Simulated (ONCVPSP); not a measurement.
**La, ONCV: a sweep of the scale of all radii**

One potential is built and tested. Then the scale of all radii is changed, to learn what it costs or gains.

Program: ONCVPSP 4.0.1. Reference atom: PBE, scalar-relativistic, spherical and spin-unpolarised. All values are calculated.

**1. The design**

The settings as typed:

```
element                 : lanthanum (La, Z = 57)
type                    : optimised norm-conserving Vanderbilt (ONCV)
frozen core             : [Kr]
valence charge          : 21
reference configuration : 4d10 5s2 5p6 5d1 6s1 6p1
partial waves           : 5s+6s: rc 2.95 bohr, ncon 3, nbas 7, qcut 5.3 1/bohr, 2 projectors; 5p+6p: rc 2.85 bohr, ncon 4, nbas 8, qcut 4.8 1/bohr, 2 projectors; 4d+5d: rc 1.25 bohr, ncon 5, nbas 9, qcut 13.3 1/bohr, 2 projectors; f scattering state at 0.34 Ha: rc 2.55 bohr, ncon 4, nbas 9, qcut 4.8 1/bohr, 2 projectors, debl 1.1 Ha
local potential         : polynomial inside 0.90 bohr (lpopt 5, dvloc0 0 Ha)
core correction         : Teter function, fcfact 3.25, rcfact 1.25
```

An earlier all-electron run gives the scale for the radii.

All-electron outer shells of the reference configuration (PBE, scalar-relativistic, ld1.x):

```json
{"shell": "4p", "level (eV)": "-201.12", "outermost node (bohr)": "0.34", "outermost maximum (bohr)": "0.63"}
{"shell": "4d", "level (eV)": "-104.97", "outermost node (bohr)": "0.32", "outermost maximum (bohr)": "0.68"}
{"shell": "5s", "level (eV)": "-40.03", "outermost node (bohr)": "0.77", "outermost maximum (bohr)": "1.41"}
{"shell": "5p", "level (eV)": "-23.49", "outermost node (bohr)": "0.83", "outermost maximum (bohr)": "1.58"}
{"shell": "4f", "level (eV)": "-5.45", "outermost node (bohr)": "–", "outermost maximum (bohr)": "0.75"}
{"shell": "6s", "level (eV)": "-4.28", "outermost node (bohr)": "1.86", "outermost maximum (bohr)": "3.79"}
{"shell": "5d", "level (eV)": "-3.96", "outermost node (bohr)": "0.95", "outermost maximum (bohr)": "2.19"}
{"shell": "6p", "level (eV)": "-1.86", "outermost node (bohr)": "2.20", "outermost maximum (bohr)": "4.93"}
```

**2. The first potential**

Input file La.dat:

```
# ATOM AND REFERENCE CONFIGURATION
# atsym  z   nc   nv     iexc    psfile
  La 57.00    8    6        4      upf
#
#   n    l    f
    1    0    2.00
    2    0    2.00
    2    1    6.00
    3    0    2.00
    3    1    6.00
    3    2   10.00
    4    0    2.00
    4    1    6.00
    4    2   10.00
    5    0    2.00
    5    1    6.00
    5    2    1.00
    6    0    1.00
    6    1    1.00
#
# PSEUDOPOTENTIAL AND OPTIMIZATION
# lmax
    3
#
#   l,   rc,      ep,       ncon, nbas, qcut
    0    2.95    0.00    3    7    5.30
    1    2.85    0.00    4    8    4.80
    2    1.25    0.00    5    9   13.30
    3    2.55    0.34    4    9    4.80
#
# LOCAL POTENTIAL
# lloc, lpopt,  rc(5),   dvloc0
    4    5    0.90    0.00
#
# VANDERBILT-KLEINMAN-BYLANDER PROJECTORs
# l, nproj, debl
    0    2    3.90
    1    2    2.30
    2    2    0.60
    3    2    1.10
#
# MODEL CORE CHARGE
# icmod, fcfact, rcfact
    3    3.25    1.25
#
# LOG DERIVATIVE ANALYSIS
# epsh1, epsh2, depsh
   -5.00    5.00    0.04
#
# OUTPUT GRID
# rlmax, drl
    6.00    0.01
#
# TEST CONFIGURATIONS
# ncnf
    4
# nvcnf
#   n    l    f
    6
    4    2   10.00
    5    0    2.00
    5    1    6.00
    5    2    1.00
    6    0    2.00
    6    1    0.00
#
    6
    4    2   10.00
    5    0    2.00
    5    1    6.00
    5    2    1.00
    6    0    1.00
    6    1    0.00
#
    6
    4    2   10.00
    5    0    2.00
    5    1    6.00
    5    2    1.00
    6    0    0.00
    6    1    0.00
#
    6
    4    2    9.00
    5    0    2.00
    5    1    6.00
    5    2    1.00
    6    0    2.00
    6    1    0.00
#
```

Launch:

```bash
$ oncvpsp.x < La.dat > La.out
```

The output, La.out (without the consistency checks and plot data):

```text
ONCVPSP  (Optimized Norm-Conservinng Vanderbilt PSeudopotential)
scalar-relativistic version 4.0.1

#   n    l    f        energy (Ha)
    1    0    2.00    -1.4241726E+03
    2    0    2.00    -2.2674793E+02
    2    1    6.00    -2.0322114E+02
    3    0    2.00    -4.8531313E+01
    3    1    6.00    -4.1019727E+01
    3    2   10.00    -3.0231144E+01
    4    0    2.00    -9.8334384E+00
    4    1    6.00    -7.3910144E+00
    4    2   10.00    -3.8574825E+00
    5    0    2.00    -1.4712036E+00
    5    1    6.00    -8.6329320E-01
    5    2    1.00    -1.4554388E-01
    6    0    1.00    -1.5736533E-01
    6    1    1.00    -6.8206406E-02

Reference configufation results
  iterations    26
  all-electron total energy (Ha)   -8.49319792D+03

Begin loop to  construct optimized pseudo wave functions
and semi-local pseudopoentials for all angular momenta

Calculating optimized projector #   1

 for l=   0

    Fraction of norm inside rc  0.987358
    Optimizing pswf for qcut=   5.30 a_B^-1,  ecut=  14.06 Ha
    Residual kinetic energy error=  7.82D-09 Ha

    Energy error per electron        Cutoff
         Ha          eV             Ha
         0.01000     0.27211        4.77
         0.00100     0.02721        7.37
         0.00010     0.00272        9.23
         0.00001     0.00027       10.74

Calculating optimized projector #   2

 for l=   0

    Fraction of norm inside rc  0.152223
    Optimizing pswf for qcut=   5.30 a_B^-1,  ecut=  14.06 Ha
    Residual kinetic energy error=  5.43D-09 Ha

    Energy error per electron        Cutoff
         Ha          eV             Ha
         0.01000     0.27211        1.97
         0.00100     0.02721        6.52
         0.00010     0.00272        8.63
         0.00001     0.00027       10.36

Calculating optimized projector #   1

 for l=   1

    Fraction of norm inside rc  0.939700
    Optimizing pswf for qcut=   4.79 a_B^-1,  ecut=  11.49 Ha
    Residual kinetic energy error=  1.49D-07 Ha

    Energy error per electron        Cutoff
         Ha          eV             Ha
         0.01000     0.27211        3.77
         0.00100     0.02721        4.93
         0.00010     0.00272        5.92
         0.00001     0.00027        7.71

Calculating optimized projector #   2

 for l=   1

    Fraction of norm inside rc  0.044093
    Optimizing pswf for qcut=   4.79 a_B^-1,  ecut=  11.49 Ha
    Residual kinetic energy error=  2.50D-07 Ha

    Energy error per electron        Cutoff
         Ha          eV             Ha
         0.01000     0.27211        2.59
         0.00100     0.02721        3.92
         0.00010     0.00272        5.20
         0.00001     0.00027        8.26

Calculating optimized projector #   1

 for l=   2

    Fraction of norm inside rc  0.936154
    Optimizing pswf for qcut=  13.29 a_B^-1,  ecut=  88.26 Ha
    Residual kinetic energy error=  1.05D-06 Ha

    Energy error per electron        Cutoff
         Ha          eV             Ha
         0.01000     0.27211       54.93
         0.00100     0.02721       66.02
         0.00010     0.00272       74.79
         0.00001     0.00027       81.59

Calculating optimized projector #   2

 for l=   2

    Fraction of norm inside rc  0.040038
    Optimizing pswf for qcut=  13.29 a_B^-1,  ecut=  88.26 Ha
    Residual kinetic energy error=  5.19D-07 Ha

    Energy error per electron        Cutoff
         Ha          eV             Ha
         0.01000     0.27211       43.50
         0.00100     0.02721       57.60
         0.00010     0.00272       69.18
         0.00001     0.00027       78.16

WARNING wellstate: localized bound state found for n= 4 l= 3
WARNING this state with energy -0.20017682
WARNING will be used for the first projector

   Wellstate for l =  3  n =  6
     eigenvalue =   0.8998
     asymptotic potential =   1.3998
     half-point radius =  5.9562

Calculating optimized projector #   1

 for l=   3

    Fraction of norm inside rc  0.955621
    Optimizing pswf for qcut=   4.80 a_B^-1,  ecut=  11.50 Ha
    Residual kinetic energy error=  2.09D-02 Ha

    Energy error per electron        Cutoff
         Ha          eV             Ha
         0.01000     0.27211       16.45
         0.00100     0.02721       51.02
         0.00010     0.00272       63.29
         0.00001     0.00027       95.74

Calculating optimized projector #   2

 for l=   3

    Fraction of norm inside rc  0.200414
    Optimizing pswf for qcut=   4.80 a_B^-1,  ecut=  11.50 Ha
    Residual kinetic energy error=  6.50D-02 Ha

    Energy error per electron        Cutoff
         Ha          eV             Ha
         0.01000     0.27211       23.51
         0.00100     0.02721       62.79
         0.00010     0.00272       70.80
         0.00001     0.00027       96.03

Construct Vanderbilt / Kleinmman-Bylander projectors

B matrix Hermiticity error, ll=   0
   1   2    8.7666E-05

  Orthonormal projector coefficients  1.5339E+01  7.0671E-01

B matrix Hermiticity error, ll=   1
   1   2    3.2907E-05

  Orthonormal projector coefficients  9.8801E+00  4.5873E-01

B matrix Hermiticity error, ll=   2
   1   2    6.0287E-04

  Orthonormal projector coefficients  8.9867E+00 -7.7266E-01

B matrix Hermiticity error, ll=   3
   1   2   -1.0967E-04

  Orthonormal projector coefficients -6.4616E+00 -3.7771E+00

Model core correction analysis
  based on d2Exc/dn_idn_j

d2excae - all-electron derivatives

   -3.058996D-02   -7.089059D-03   -4.408870D-03   -1.264548D-03
   -7.332948D-04   -3.264996D-04
   -7.088900D-03   -2.641963D-02   -2.303835D-02   -9.786820D-03
   -1.896011D-03   -1.033718D-03
   -4.408812D-03   -2.303835D-02   -2.303211D-02   -1.357183D-02
   -2.943759D-03   -1.097612D-03
   -1.264542D-03   -9.786449D-03   -1.357157D-02   -1.880203D-02
   -1.380096D-02   -7.152122D-03
   -7.332978D-04   -1.895395D-03   -2.942602D-03   -1.379860D-02
   -2.435974D-02   -1.913584D-02
   -3.265010D-04   -1.033638D-03   -1.097245D-03   -7.146692D-03
   -1.912575D-02   -2.333222D-02

d2excps - pseudofunction derivatives with no core correction

   -4.734153D-02   -1.399491D-02   -7.295329D-03   -2.106202D-03
   -1.409914D-03   -5.486558D-04
   -1.399505D-02   -2.303909D-02   -2.140821D-02   -9.344961D-03
   -1.659399D-03   -9.322676D-04
   -7.295365D-03   -2.140811D-02   -2.239523D-02   -1.332655D-02
   -2.860448D-03   -1.071673D-03
   -2.106253D-03   -9.344526D-03   -1.332619D-02   -1.909301D-02
   -1.379690D-02   -7.135472D-03
   -1.409949D-03   -1.658781D-03   -2.859288D-03   -1.379459D-02
   -2.434848D-02   -1.912908D-02
   -5.486662D-04   -9.321752D-04   -1.071304D-03   -7.130046D-03
   -1.911899D-02   -2.332972D-02

rms 2nd derivative error    3.387021E-03

rmatch, rhocmatch    0.6329   43.3432

Teter function model core charge with specified parameters

d2excps - pseudofunction derivatives with core correction

   -3.915143D-02   -1.272984D-02   -7.041543D-03   -1.585568D-03
   -1.256834D-03   -5.259150D-04
   -1.272989D-02   -2.289413D-02   -2.135131D-02   -9.258834D-03
   -1.642640D-03   -9.274775D-04
   -7.041574D-03   -2.135120D-02   -2.237449D-02   -1.331063D-02
   -2.854178D-03   -1.070025D-03
   -1.585576D-03   -9.258400D-03   -1.331027D-02   -1.905701D-02
   -1.378659D-02   -7.134078D-03
   -1.256858D-03   -1.642006D-03   -2.853017D-03   -1.378428D-02
   -2.434651D-02   -1.912854D-02
   -5.259243D-04   -9.273841D-04   -1.069655D-03   -7.128652D-03
   -1.911845D-02   -2.332959D-02

rms 2nd derivative error    2.180198E-03

Pseudoatom total energy -187.230093

Diagnostic tests using Vanderbilt-Kleinman-Bylander pseudopotentials
  1 or more projectors used as specified by nproj input data

   l    rcore       rmatch      e in        delta e   norm test  slope test

   0   2.9620891   3.0520246  -1.4712036   0.0000001   1.0001014   1.0000907
   0   2.9620891   3.0520246  -0.1573653   0.0000010   1.0000177   0.9999999

   1   2.8576579   2.9444226  -0.8632932   0.0000001   1.0000792   1.0000791
   1   2.8576579   2.9444226  -0.0682064   0.0000006   1.0000165   1.0000139

   2   1.2516673   1.2896706  -3.8574825  -0.0001037   1.0002463   1.0002528
   2   1.2516673   1.2896706  -0.1455439   0.0000214   1.0000969   1.0001522

   3   2.5506367   2.6280795  -0.2001768  -0.0000027   1.0001537   1.0001540
   3   2.5506367   2.6280795   0.8998232   0.0000102   1.0001204   1.0001204

 Testing for bound ghosts
   n   l    E NL Schr. Eq   E Basis Diag.   E Cutoff

       0                      -11.275090     21.86  WARNING - GHOST(-)
   1   0       -1.471203       -1.471175     21.86
   2   0       -0.157364       -0.152688     21.86

       1                       -3.825598     37.30  WARNING - GHOST(-)
   2   1       -0.863293       -0.863289     37.30
   3   1       -0.068206       -0.043983     37.30

   3   2       -3.857586       -3.857584    284.23
   4   2       -0.145522        0.012812    284.23

       3                       -0.200110     76.05  WARNING - GHOST(-)

 Testing for highly-localized positive-energy ghosts
       l    <radius>/rc     E Basis Diag.   E Cutoff

Test configuration 0

   n   l     f        eae           eps        diff
   1   0  2.0000-1424.17257279
   2   0  2.0000 -226.74792513
   2   1  6.0000 -203.22114121
   3   0  2.0000  -48.53131267
   3   1  6.0000  -41.01972698
   3   2 10.0000  -30.23114450
   4   0  2.0000   -9.83343839
   4   1  6.0000   -7.39101440
   4   2 10.0000   -3.85748254   -3.85758625   -1.04D-04
   5   0  2.0000   -1.47120358   -1.47120344    1.39D-07
   5   1  6.0000   -0.86329320   -0.86329310    9.85D-08
   5   2  1.0000   -0.14554388   -0.14552244    2.14D-05
   6   0  1.0000   -0.15736533   -0.15736428    1.04D-06
   6   1  1.0000   -0.06820641   -0.06820577    6.35D-07

    Total energies and differences
      AE_ref= -8.49319792D+03  AE_tst= -8.49319792D+03  dif=  0.00D+00
      PS_ref= -1.87230093D+02  PS_tst= -1.87230093D+02  dif= -3.30D-12
      PSP excitation error=  3.30D-12

Test configuration 1

   n   l     f        eae           eps        diff
   1   0  2.0000-1424.13117956
   2   0  2.0000 -226.70673945
   2   1  6.0000 -203.17998646
   3   0  2.0000  -48.48997445
   3   1  6.0000  -40.97839441
   3   2 10.0000  -30.18982646
   4   0  2.0000   -9.79216496
   4   1  6.0000   -7.34978495
   4   2 10.0000   -3.81635258   -3.81505894    1.29D-03
   5   0  2.0000   -1.43043826   -1.43018431    2.54D-04
   5   1  6.0000   -0.82320022   -0.82323650   -3.63D-05
   5   2  1.0000   -0.11356961   -0.11357781   -8.20D-06
   6   0  2.0000   -0.13522399   -0.13521116    1.28D-05

    Total energies and differences
      AE_ref= -8.49319792D+03  AE_tst= -8.49328529D+03  dif= -8.74D-02
      PS_ref= -1.87230093D+02  PS_tst= -1.87317460D+02  dif= -8.74D-02
      PSP excitation error= -5.56D-06

Test configuration 2

   n   l     f        eae           eps        diff
   1   0  2.0000-1424.34753378
   2   0  2.0000 -226.92230502
   2   1  6.0000 -203.39558312
   3   0  2.0000  -48.70554481
   3   1  6.0000  -41.19396476
   3   2 10.0000  -30.40536611
   4   0  2.0000  -10.00745267
   4   1  6.0000   -7.56500342
   4   2 10.0000   -4.03138876   -4.03115693    2.32D-04
   5   0  2.0000   -1.64426872   -1.64440538   -1.37D-04
   5   1  6.0000   -1.03637706   -1.03646549   -8.84D-05
   5   2  1.0000   -0.31269927   -0.31265862    4.06D-05
   6   0  1.0000   -0.30662357   -0.30662451   -9.40D-07

    Total energies and differences
      AE_ref= -8.49319792D+03  AE_tst= -8.49306604D+03  dif=  1.32D-01
      PS_ref= -1.87230093D+02  PS_tst= -1.87098184D+02  dif=  1.32D-01
      PSP excitation error= -3.21D-05

Test configuration 3

   n   l     f        eae           eps        diff
   1   0  2.0000-1424.60227329
   2   0  2.0000 -227.17598930
   2   1  6.0000 -203.64930187
   3   0  2.0000  -48.95911438
   3   1  6.0000  -41.44753351
   3   2 10.0000  -30.65891751
   4   0  2.0000  -10.26030449
   4   1  6.0000   -7.81771601
   4   2 10.0000   -4.28376684   -4.28544514   -1.68D-03
   5   0  2.0000   -1.89340706   -1.89423819   -8.31D-04
   5   1  6.0000   -1.28320432   -1.28340722   -2.03D-04
   5   2  1.0000   -0.54013122   -0.54004291    8.83D-05

    Total energies and differences
      AE_ref= -8.49319792D+03  AE_tst= -8.49266590D+03  dif=  5.32D-01
      PS_ref= -1.87230093D+02  PS_tst= -1.86697953D+02  dif=  5.32D-01
      PSP excitation error= -1.23D-04

Test configuration 4

   n   l     f        eae           eps        diff
   1   0  2.0000-1424.98329157
   2   0  2.0000 -227.58095577
   2   1  6.0000 -204.05404675
   3   0  2.0000  -49.32583290
   3   1  6.0000  -41.81448141
   3   2 10.0000  -31.03290060
   4   0  2.0000  -10.52715778
   4   1  6.0000   -8.06899040
   4   2  9.0000   -4.50743610   -4.49144049    1.60D-02
   5   0  2.0000   -1.87928945   -1.89512273   -1.58D-02
   5   1  6.0000   -1.23052241   -1.22684887    3.67D-03
   5   2  1.0000   -0.42175962   -0.41897404    2.79D-03
   6   0  2.0000   -0.35910046   -0.36057989   -1.48D-03

    Total energies and differences
      AE_ref= -8.49319792D+03  AE_tst= -8.48913239D+03  dif=  4.07D+00
      PS_ref= -1.87230093D+02  PS_tst= -1.83170539D+02  dif=  4.06D+00
      PSP excitation error=  5.97D-03
```

Run time: 4.7 s. Hardware: 1 thread, shared host.

The projector energies used in the f channel were -0.200, 0.900 Ha; the program set a typed value aside.

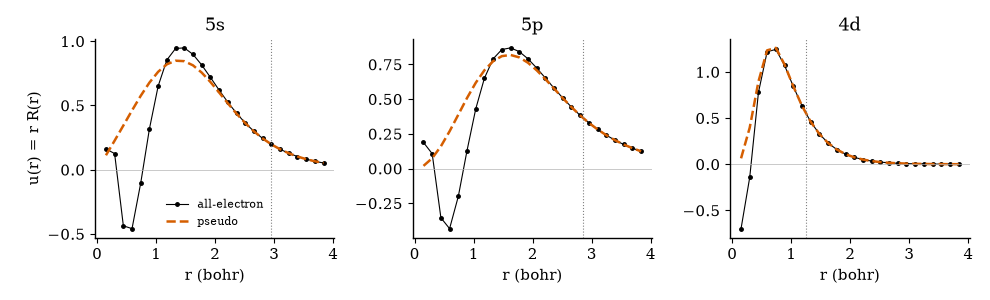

All-electron and pseudo partial waves (5s, 5p, 4d), with the matching radii dotted. The curves join 26 sampled radii, too few to resolve the innermost nodes.

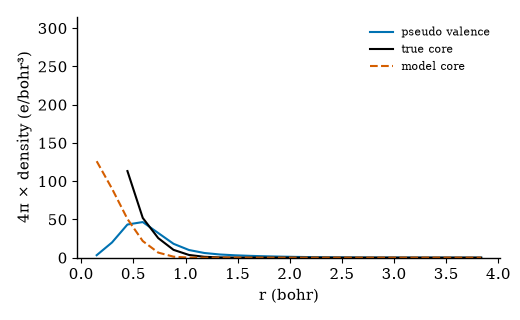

Valence density, true core and model core. The true core is left out near the nucleus, where the program caps it.

**3. Transferability, from the output's test configurations**

Excitation and ionisation energies from 4d10 5s2 5p6 5d1 6s1 6p1, with the error of the potential.

| valence configuration | charge | ΔE all-electron (eV) | error AE − PS (meV) |
| --- | --- | --- | --- |
| 4d10 5s2 5p6 5d1 6s2 6p0 | 0 | -2.378 | -0.2 |
| 4d10 5s2 5p6 5d1 6s1 6p0 | +1 | 3.589 | -0.9 |
| 4d10 5s2 5p6 5d1 6s0 6p0 | +2 | 14.477 | -3.3 |
| 4d9 5s2 5p6 5d1 6s2 6p0 | +1 | 110.629 | +162 |

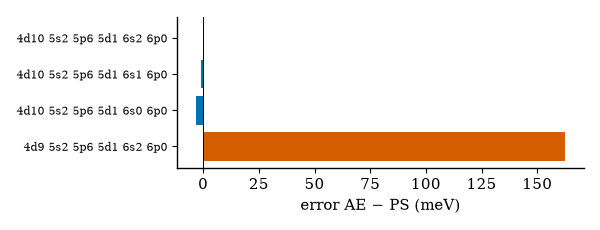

Error of the potential in each test configuration.

**4. Scattering by logarithmic derivatives**

Taken from the files of the generation run. The phase is arctan(r·R′/R) of the radial function R, unwrapped, with energies in Ha. A pole is an energy at which the radial function vanishes at the test radius. The pseudo phase is shifted by a multiple of π to meet the all-electron one at the reference energy. Levels narrower than the energy grid can be missing from the poles. Where the grid stepped over a known ghost or core level, its pole and its step of π were put in at the level's energy. The last column is the largest difference on the grid between −0.5 and +0.5 Ha.

| channel | radius (bohr) | reference (Ha) | poles AE | poles PS | window around the reference with phases within 0.05 rad (Ha) | largest difference near zero (rad) |
| --- | --- | --- | --- | --- | --- | --- |
| s | 3.00 | -0.16 | -1.42, 1.43 | -1.42, 1.38, 3.08 | below 1.9 | 0.001 |
| p | 2.89 | -0.07 | -0.71, 2.32 | -3.83, -0.71, 2.27 | -3.8 to 3.3 | 0.000 |
| d | 1.27 | -0.15 | -3.10 | -3.10 | the whole range | 0.000 |
| f | 2.58 | -0.20 | -0.13, 2.24 | -0.13, 2.00, 4.19 | below 2.0 | 0.017 |

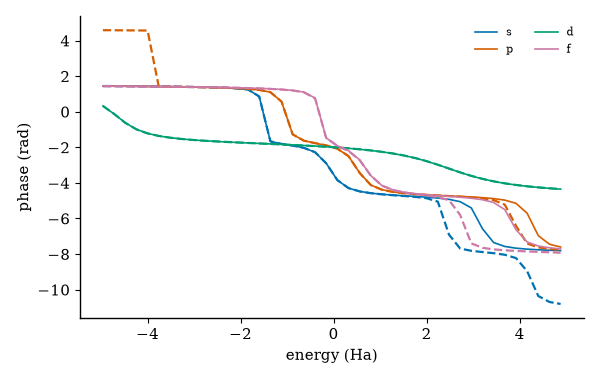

Phases by channel: all-electron solid, pseudo dashed.

**5. Convergence and ghost test**

Read off the output, the cutoffs (Ha) at which the residual kinetic energy of the hardest occupied pseudo-wave falls to 1 and 0.1 mHa per electron: 66 Ha and 75 Ha.

The program's own ghost test: GHOST(-) flagged for s at -306.8 eV, p at -104.1 eV (a further GHOST(-) flag falls on a real empty level of the atom); no localised positive-energy state flagged.

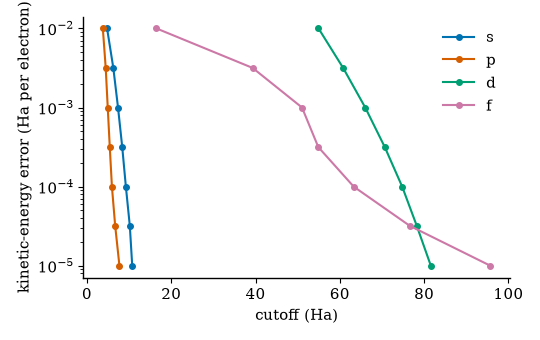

Convergence profile of the first projector's wave in each channel.

[end of part 1 of 3]
